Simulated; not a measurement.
## Geometry relaxation of SnHCl2

System: SnHCl2, multiplicity 2.
Method: PBE0/def2-SVP, UKS, core potentials def2-SVP.

Figures and captions count atoms from 1; the log counts them from 0 in places.

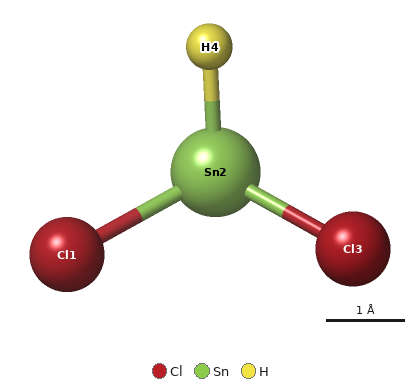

The structure as given in the input (ball-and-stick view, seen at an oblique angle; atoms are numbered from 1 in the order of the input). Sticks mark near contacts. Bond lengths as drawn: Cl–Sn 2.32 Å and H–Sn 1.70 Å.

### The input
```yaml
crystal:
  periodic: [false, false, false]
  atoms:
    - {symbol: Cl, position_ang: [-1.795300, -0.326200, 1.206500]}
    - {symbol: Sn, position_ang: [0.192400, -0.102900, 0.038600]}
    - {symbol: Cl, position_ang: [-0.250400, 1.295500, -1.753900]}
    - {symbol: H, position_ang: [0.602200, -1.626300, -0.582100]}
basis:
  gaussian: {orbitals: def2-SVP}
total_charge: 0
hamiltonian: {xc: {name: PBE0}}
magnetization: {spin_polarized: true, initial_magnetization: 1}
relax: {}
```

Run on 1 thread of Arm Neoverse V2, 24 GiB of memory available, shared host.

Launch command:
```bash
dft run in.yaml --threads 1 --pin off --max-ram 3480MiB --events-out events.jsonl --progress --plain --runs-dir runs
```

### The program's output
```
The last accepted step is kept in runs//last_step.txt (removed where the run ends without a failure and the disk answers)
Functional definition: PBE0
  name "PBE0"
  parameter a = 0.25
  parameter kappa = 0.804
  parameter beta = 0.06672455060314922
  exchange = (1 - a)*pbe_x(kappa = kappa, mu = beta*pi^2/3) + a*exact_x
  correlation = pbe_c(beta = beta)
765 factors; integrals over basis functions are off by at most 2.9e-4 eV
mean field evaluation 1: about -30877.5952 eV, gradient 1.2e1 eV
mean field evaluation 2: about -30877.1830 eV, gradient 1.5e1 eV
mean field evaluation 4: about -30878.4629 eV, gradient 2.9e-1 eV
mean field evaluation 8: about -30878.4691 eV, gradient 6.4e-3 eV
mean field evaluation 16: about -30878.4691 eV, gradient 2.3e-5 eV
mean field -30878.46910125 eV, -1134.7628092928 hartree, gradient 2.3e-5 eV, S^2 0.753323; 0 other end points of the search recorded, 0 dependent functions left out
the calculation of the forces begins
reference -30878.46912494 eV, -1134.7628101635 hartree; 29, 28 occupied and 38, 39 virtual orbitals, 765 factors
relax step   1: F+E_penalty+E_count = -30878.46910125 eV  Δ(F+E_penalty+E_count) = +0.000e0 eV  max|allowed force component| = 6.787e-1 eV/Å  Δτ_max = 0.0000 Å  (26 SCF iters, accepted)
these checks for a lower state are left out or cut short: starts, cluster_reference, orbital_swaps, neighbouring_geometries, increment
765 factors; integrals over basis functions are off by at most 2.7e-4 eV
mean field -30878.51846883 eV, -1134.7646235180 hartree, gradient 1.5e-5 eV, S^2 0.754585; 0 other end points of the search recorded, 0 dependent functions left out
the calculation of the forces begins
reference -30878.51849246 eV, -1134.7646243863 hartree; 29, 28 occupied and 38, 39 virtual orbitals, 765 factors
relax step   2: F+E_penalty+E_count = -30878.51846883 eV  Δ(F+E_penalty+E_count) = -4.937e-2 eV  max|allowed force component| = 1.375e-1 eV/Å  Δτ_max = 0.0478 Å  (30 SCF iters, accepted)
these checks for a lower state are left out or cut short: starts, cluster_reference, orbital_swaps, neighbouring_geometries, increment
765 factors; integrals over basis functions are off by at most 2.8e-4 eV
mean field -30878.52102454 eV, -1134.7647174387 hartree, gradient 2.7e-5 eV, S^2 0.754277; 0 other end points of the search recorded, 0 dependent functions left out
the calculation of the forces begins
reference -30878.52104819 eV, -1134.7647183076 hartree; 29, 28 occupied and 38, 39 virtual orbitals, 765 factors
relax step   3: F+E_penalty+E_count = -30878.52102454 eV  Δ(F+E_penalty+E_count) = -2.556e-3 eV  max|allowed force component| = 8.366e-3 eV/Å  Δτ_max = 0.0101 Å  (29 SCF iters, accepted)
765 factors; integrals over basis functions are off by at most 2.8e-4 eV
mean field evaluation 32: about -30878.5210 eV, gradient 2.7e-5 eV
```

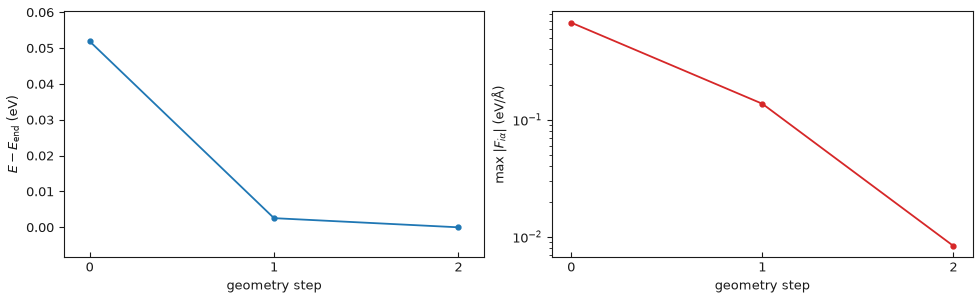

Progress of the relaxation, step by step (the first geometry is step 0 here and step 1 in the log).

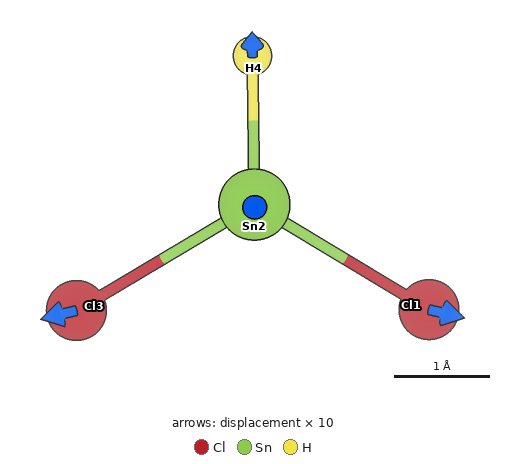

The starting structure with the displacements as blue arrows, magnified 10 times (ball-and-stick view, seen on its broad side). The two geometries are laid on each other by the best rigid fit. The largest moves after the best rigid fit, 0.041 Å, are those of Cl1 and Cl3. By element the largest moves are Cl 0.041 Å, Sn 0.036 Å, H 0.030 Å. Among the contacts that change: Sn2–H4 1.695 → 1.746 Å, Cl1–Sn2 2.316 → 2.365 Å. Over 2 geometry steps the energy falls by 0.052 eV. Largest force component: 0.68 eV/Å at the start, 0.0084 eV/Å at the end. (Atoms are counted from 1 in the order of the input.)

```
mean field -30878.52102455 eV, -1134.7647174387 hartree, gradient 2.7e-5 eV, S^2 0.754277; 1 other end points of the search recorded, 0 dependent functions left out
the calculation of the forces begins
reference -30878.52104819 eV, -1134.7647183076 hartree; 29, 28 occupied and 38, 39 virtual orbitals, 765 factors
Total energy: -30878.52104819 eV, -1134.7647183076 hartree
Atom 0 at    -1.823801    -0.339156     1.233076 Å, force    -0.000024    -0.000982    -0.000526 eV/Å
Atom 1 at     0.213600    -0.083621     0.060226 Å, force    -0.000012     0.008366     0.004577 eV/Å
Atom 2 at    -0.246687     1.316400    -1.789085 Å, force    -0.000009    -0.000959    -0.000559 eV/Å
Atom 3 at     0.605788    -1.653523    -0.595117 Å, force     0.000045    -0.006425    -0.003491 eV/Å
Dipole moment:     0.508649    -0.210685     0.150025 e Å
```

### Trajectory as extended XYZ (Å, eV, eV/Å), 3 frames, from step=1 to step=3
```
4
Properties=species:S:1:pos:R:3:forces:R:3 step=1 energy=-30878.46910
Cl   -1.7953   -0.3262    1.2065   -0.6340  -0.0989   0.3490
Sn    0.1924   -0.1029    0.0386    0.6787   0.2555   0.4946
Cl   -0.2504    1.2955   -1.7539   -0.1469   0.4129  -0.5850
H     0.6022   -1.6263   -0.5821    0.1023  -0.5695  -0.2586
4
Properties=species:S:1:pos:R:3:forces:R:3 step=2 energy=-30878.51847
Cl   -1.8303   -0.3393    1.2363    0.1184   0.0167  -0.0589
Sn    0.2196   -0.0790    0.0658   -0.1259  -0.0805  -0.1098
Cl   -0.2488    1.3210   -1.7944    0.0323  -0.0738   0.1063
H     0.6084   -1.6626   -0.5987   -0.0248   0.1375   0.0623
4
Properties=species:S:1:pos:R:3:forces:R:3 step=3 energy=-30878.52102
Cl   -1.8238   -0.3392    1.2331    0.0000  -0.0010  -0.0005
Sn    0.2136   -0.0836    0.0602    0.0000   0.0084   0.0046
Cl   -0.2467    1.3164   -1.7891    0.0000  -0.0010  -0.0006
H     0.6058   -1.6535   -0.5951    0.0000  -0.0064  -0.0035
```

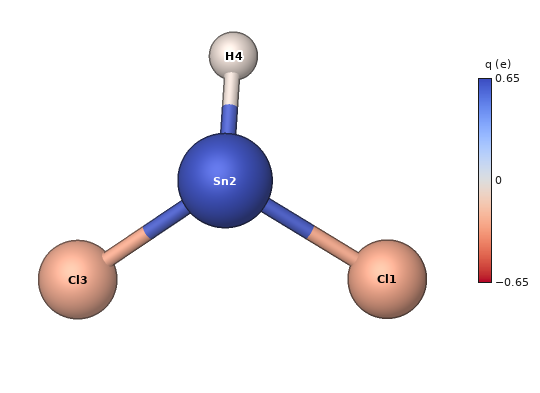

Mulliken charges, as the colour of each atom (ball-and-stick view, seen at a tilt; atoms are numbered from 1 in the order of the input). By element: Cl −0.28, Sn +0.62 and H −0.05 e.

### Key numbers

- outcome: converged
- total energy: −1134.764718 hartree
- basis functions: 67
- largest force: 0.010 eV/Å
- ⟨S²⟩: 0.754
- SCF solution under orbital rotations: stable
- dipole moment: 2.74 D
- wall time: 16 s
- peak memory: 0.19 GiB
